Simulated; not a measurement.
**KC36 (slab): density, localisation and related maps**

Input file:

```
crystal:
  lattice:
    - [7.38, 0.0, 0.0]
    - [-3.69, 6.3912674799, 0.0]
    - [0.0, 0.0, 23.35]
  atoms:
    - { symbol: C, position: [0.0, 0.0, 0.5717344754] }
    - { symbol: C, position: [0.1111111111, 0.2222222222, 0.5717344754] }
    - { symbol: C, position: [0.0, 0.0, 0.4282655246] }
    - { symbol: C, position: [0.2222222222, 0.1111111111, 0.4282655246] }
    - { symbol: C, position: [0.0, 0.3333333333, 0.5717344754] }
    - { symbol: C, position: [0.1111111111, 0.5555555556, 0.5717344754] }
    - { symbol: C, position: [0.0, 0.3333333333, 0.4282655246] }
    - { symbol: C, position: [0.2222222222, 0.4444444444, 0.4282655246] }
    - { symbol: C, position: [0.0, 0.6666666667, 0.5717344754] }
    - { symbol: C, position: [0.1111111111, 0.8888888889, 0.5717344754] }
    - { symbol: C, position: [0.0, 0.6666666667, 0.4282655246] }
    - { symbol: C, position: [0.2222222222, 0.7777777778, 0.4282655246] }
    - { symbol: C, position: [0.3333333333, 0.0, 0.5717344754] }
    - { symbol: C, position: [0.4444444444, 0.2222222222, 0.5717344754] }
    - { symbol: C, position: [0.3333333333, 0.0, 0.4282655246] }
    - { symbol: C, position: [0.5555555556, 0.1111111111, 0.4282655246] }
    - { symbol: C, position: [0.3333333333, 0.3333333333, 0.5717344754] }
    - { symbol: C, position: [0.4444444444, 0.5555555556, 0.5717344754] }
    - { symbol: C, position: [0.3333333333, 0.3333333333, 0.4282655246] }
    - { symbol: C, position: [0.5555555556, 0.4444444444, 0.4282655246] }
    - { symbol: C, position: [0.3333333333, 0.6666666667, 0.5717344754] }
    - { symbol: C, position: [0.4444444444, 0.8888888889, 0.5717344754] }
    - { symbol: C, position: [0.3333333333, 0.6666666667, 0.4282655246] }
    - { symbol: C, position: [0.5555555556, 0.7777777778, 0.4282655246] }
    - { symbol: C, position: [0.6666666667, 0.0, 0.5717344754] }
    - { symbol: C, position: [0.7777777778, 0.2222222222, 0.5717344754] }
    - { symbol: C, position: [0.6666666667, 0.0, 0.4282655246] }
    - { symbol: C, position: [0.8888888889, 0.1111111111, 0.4282655246] }
    - { symbol: C, position: [0.6666666667, 0.3333333333, 0.5717344754] }
    - { symbol: C, position: [0.7777777778, 0.5555555556, 0.5717344754] }
    - { symbol: C, position: [0.6666666667, 0.3333333333, 0.4282655246] }
    - { symbol: C, position: [0.8888888889, 0.4444444444, 0.4282655246] }
    - { symbol: C, position: [0.6666666667, 0.6666666667, 0.5717344754] }
    - { symbol: C, position: [0.7777777778, 0.8888888889, 0.5717344754] }
    - { symbol: C, position: [0.6666666667, 0.6666666667, 0.4282655246] }
    - { symbol: C, position: [0.8888888889, 0.7777777778, 0.4282655246] }
    - { symbol: K, position: [0.3333333333, 0.3333333333, 0.6852248394] }
scf:
  occupations: { method: gaussian, width: 0.05 }
output:
  forces: true
  write_density: true
  write_potential: true
  elf: true
  volumetric_format: npy
hamiltonian:
  xc: pbe
  dispersion: d3bj
kpoints:
  mp_grid: { grid: [6, 6, 1] }
efield:
  axis: 3
  dipole_correction: true
relax:
  f_tol: 0.005
  max_steps: 80
  constraints:
    - { sites: [2, 3, 6, 7, 10, 11, 14, 15, 18, 19, 22, 23, 26, 27, 30, 31, 34, 35] }
    - { site: 36, fix: xy }
  escape_saddle: false
```

Command:

```sh
dft run input.yaml --threads 8 --pin off --max-ram 14336MiB --backend cpu --events-out ev --progress --plain --runs-dir out
```

The fields are those of the relaxed geometry.

Computed without spin polarisation.

These are results of DFT PBE+D3(BJ), scalar-relativistic, plane waves, PAW, not measurements.

The density is the valence pseudo-density of a PAW calculation; it isn't the true density close to the nuclei.

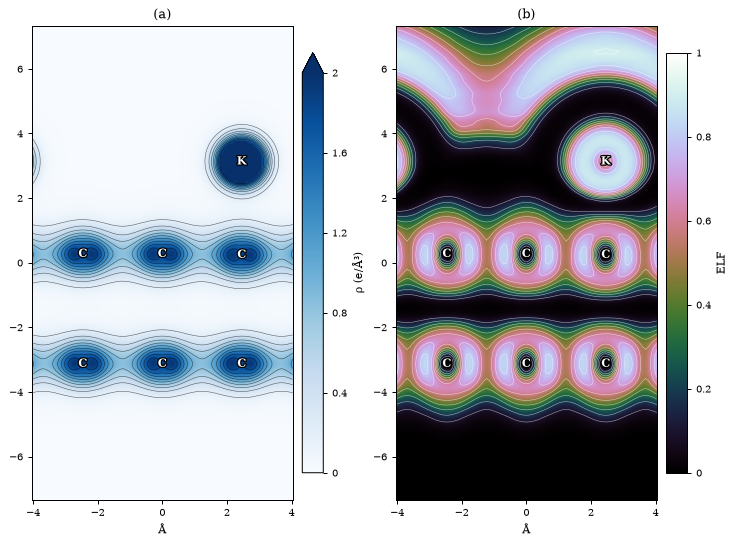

Figure 1. (a) valence electron density; (b) electron localisation function on the (11̄0) plane of the calculation cell, a cut from vacuum to vacuum.

**Interpret the plot.**

- Atoms in the plane: C and K.
- Atoms just off the plane (C, 0.7 Å away) can leave unmarked features too.
- K–C (2.89 Å): the density is about 0.1 e/Å³ at the midpoint; the ELF peaks at about 0.65 in the valence shell of C, 0.8 Å from its nucleus, and drops to about 0.05 between the two atoms (no localised pair shows between them).
- The density dies away to nearly zero in the vacuum.
- The features right at K lie inside the PAW spheres, where the map follows smoothed inner orbitals and isn't to be read closely.

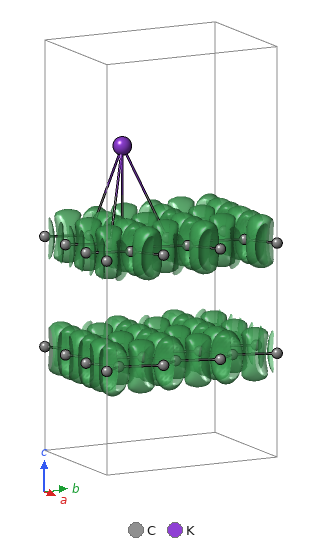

Figure 2. Isosurface of the ELF at 0.7 (green), seen slightly off an axis. Core shells and regions of very low density are left out. Sticks mark near contacts.

**Where are the electrons localised?**

At this value the surface marks out 54 regions between bonded C–C atoms, counted in one cell of 37 atoms. Counts are for one cell; the picture repeats the cell along the surface. Along the contacts the grid gives the following. C–C (1.42 Å): the ELF peaks at about 0.95 between the atoms.

**Metal or insulator at this level of theory?**

It is gapless in this calculation (a metal or semimetal).

Timing: the PBE+D3(BJ) relaxation behind this (37 atoms in its input) took 2.2 min of wall time on 8 threads of Intel Xeon at 2.5 GHz (Skylake/Cascade Lake), with a peak memory of 4.2 GiB. The host was shared, so the time is rough. The program was a development build.
